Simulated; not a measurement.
The calculation's input:

```
crystal:
  periodic: [false, false, false]
  atoms:
    - {symbol: Si, position_ang: [-0.435162, 0.153345, -0.039205]}
    - {symbol: C, position_ang: [0.764500, 1.255935, 0.870780]}
    - {symbol: C, position_ang: [-0.214897, -1.649288, 0.390964]}
    - {symbol: H, position_ang: [-1.819623, 0.551565, 0.377713]}
    - {symbol: N, position_ang: [-0.138765, 0.332782, -1.731977]}
    - {symbol: H, position_ang: [1.796898, 0.969489, 0.655756]}
    - {symbol: H, position_ang: [0.636145, 2.302944, 0.582691]}
    - {symbol: H, position_ang: [0.606324, 1.191393, 1.950462]}
    - {symbol: H, position_ang: [0.801014, -1.982434, 0.165028]}
    - {symbol: H, position_ang: [-0.910897, -2.277964, -0.171177]}
    - {symbol: H, position_ang: [-0.405154, -1.819194, 1.453867]}
    - {symbol: H, position_ang: [-0.598533, -0.288013, -2.379636]}
    - {symbol: H, position_ang: [-0.081650, 1.259338, -2.125068]}
basis:
  gaussian: {orbitals: def2-TZVPP}
hamiltonian: {xc: pbe0, dispersion: d4}
output: {orbitals: {seedname: orbitals}}
```

Launched as:

```sh
dft run in.yaml --threads 4 --pin off --events-out ev --progress --plain --max-ram 9574MiB
```

The product side of a reaction path; geometry: PBE0-D4/def2-TZVP.

Method: RKS PBE0-D4/def2-TZVPP.

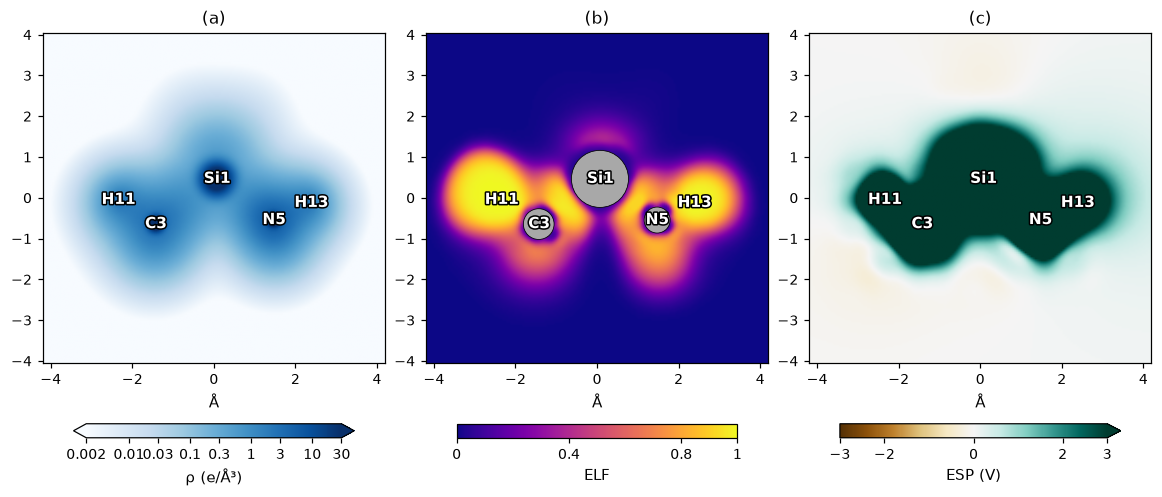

C$_{2}$H$_{9}$NSi. (a) electron density; (b) ELF; (c) electrostatic potential on the plane of atoms C3, Si1 and N5. Grey discs cover the atomic cores in the ELF map.

**Read the bonding off the picture.**

The plane passes through Si, C, N and H nuclei.
Si–N (1.73 Å): ρ at the midpoint is about 1.1 e/Å³; the ELF peaks at about 0.90 between the atoms: a polar covalent bond.
C–Si (1.87 Å): ρ at the midpoint is about 0.99 e/Å³; the ELF peaks at about 0.95 between the atoms: localised, covalent bonding.
N–H (1.01 Å): the density is about 2.9 e/Å³ at the midpoint; the ELF climbs to about 1 towards the hydrogen, as it does in any bond to H (an ordinary covalent bond to hydrogen).
C–H (1.09 Å): ρ is about 1.9 e/Å³ halfway; the ELF climbs to about 1 towards the hydrogen; a covalent bond by its length.
Outside the dense part of the molecule the potential is most negative (−0.4 V) near C3.

Timing: a run of the PBE0-D4/def2-TZVPP calculation behind this (13 atoms in its input) needed 2.7 s on 4 threads of Arm Neoverse V1. The host was shared, so the time is rough. The program was a development build.
